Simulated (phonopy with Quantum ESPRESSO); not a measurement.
# Atomic motion in the optical modes of NbTe₂

A single layer of NbTe₂ with a hexagonal cell, 3.7 Å from its lowest to its highest nuclei. Drawn are two of the zone-centre modes. The arrows give direction and relative size of each atom's displacement. Modes computed with LDA in Quantum ESPRESSO and phonopy from the forces in 1 × 1 × 1 supercells with displaced atoms (12 × 12 × 1 k-points for the unit cell).

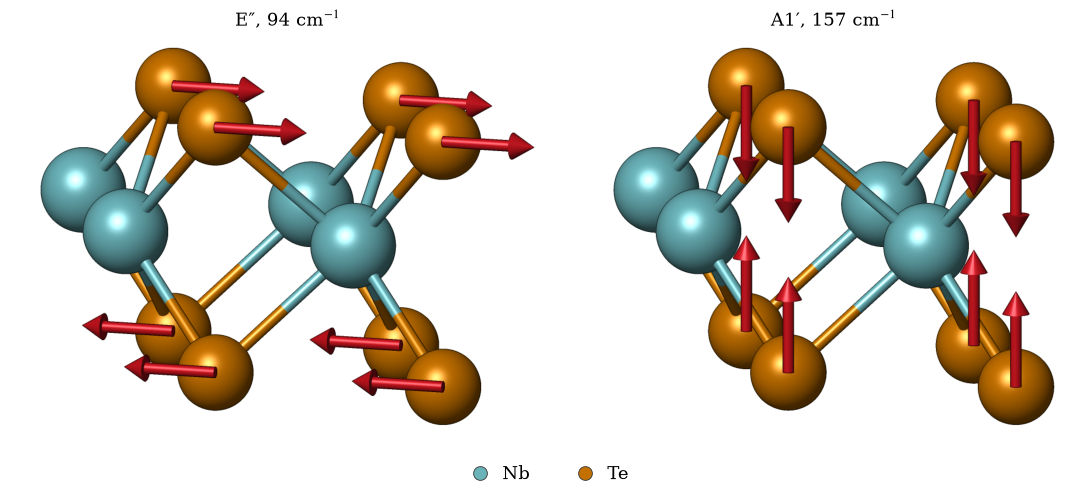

- The E″ mode at 94 cm⁻¹ is twofold, so the motion can also point elsewhere; in it only Te atoms move.
- The A1′ mode at 157 cm⁻¹: the Nb atom stays at rest and the Te atoms move.

Measured cost: 7.6 min on 2 threads of Arm Neoverse V1, shared host (Quantum ESPRESSO, forces on displaced supercells, LDA, NbTe2, 3 atoms, k-mesh 12×12×1, supercell 1×1×1).

[This study's Quantum ESPRESSO runs used version 7.5.]
